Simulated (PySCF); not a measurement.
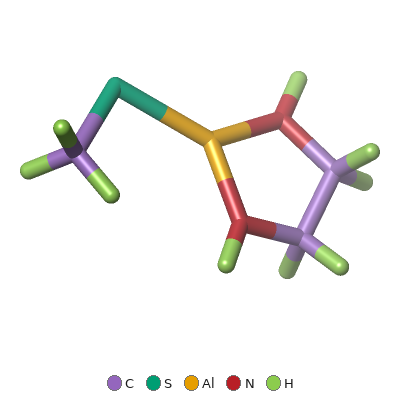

Geometry used (C₃H₉AlN₂S, SMILES C[S][Al]1[NH]CC[NH]1, singlet).

Vertical TDDFT excitations, B3LYP/def2-SVPD in PySCF, at a GFN2-xTB geometry (no frequency check), gas phase.

**Where does it absorb, and how strongly?**

The lowest singlet lies at 4.44 eV (279 nm, f = 0.001); the brightest of the first 8 is S7 at 5.79 eV (214 nm), f = 0.082, mainly HOMO−2 → LUMO (89 %). No singlet lies below 3.1 eV (beyond 400 nm), so at this level no vertical transition falls in the visible.


| state | E (eV) | λ (nm) | f | main character |
| --- | --- | --- | --- | --- |
| S1 | 4.44 | 279 | 0.001 | HOMO → LUMO (97 %) |
| S2 | 4.97 | 250 | 0.001 | HOMO−1 → LUMO (56 %) |
| S3 | 5.07 | 244 | 0.008 | HOMO → LUMO+1 (55 %) |
| S4 | 5.39 | 230 | 0.001 | HOMO−1 → LUMO+1 (91 %) |
| S5 | 5.51 | 225 | 0.003 | HOMO → LUMO+3 (86 %) |
| S6 | 5.56 | 223 | 0.015 | HOMO → LUMO+2 (85 %) |
| S7 | 5.79 | 214 | 0.082 | HOMO−2 → LUMO (89 %) |
| S8 | 6.13 | 202 | 0.007 | HOMO → LUMO+4 (36 %) |

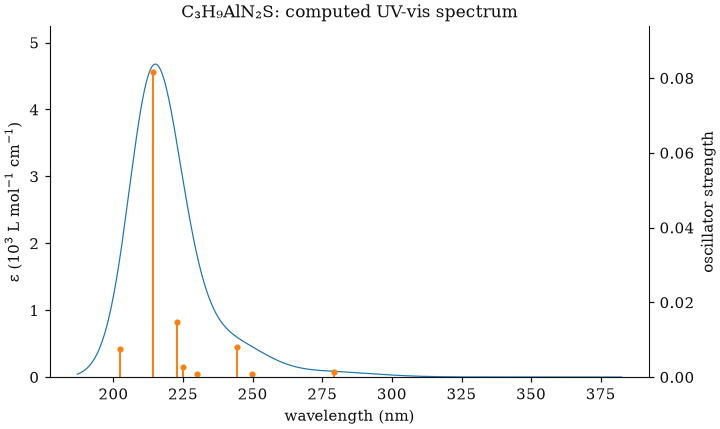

Only the first 8 singlet excitations are included; each is broadened by a Gaussian of 1/e half-width 0.33 eV. Sticks give oscillator strengths (right axis).

Caveats: states above the negative HOMO energy depend on the basis; the tight-binding geometry is rougher than a DFT one and adds to the error; one conformer of a flexible molecule; core orbitals are frozen in the response.

Time and hardware: the TDDFT B3LYP/def2-SVPD run behind this (16 atoms in its input) needed 1.7 min of wall time on one thread of Intel Xeon at 2.5 GHz, with a peak memory of 0.89 GiB. The host was shared with other jobs, which can slow a run.
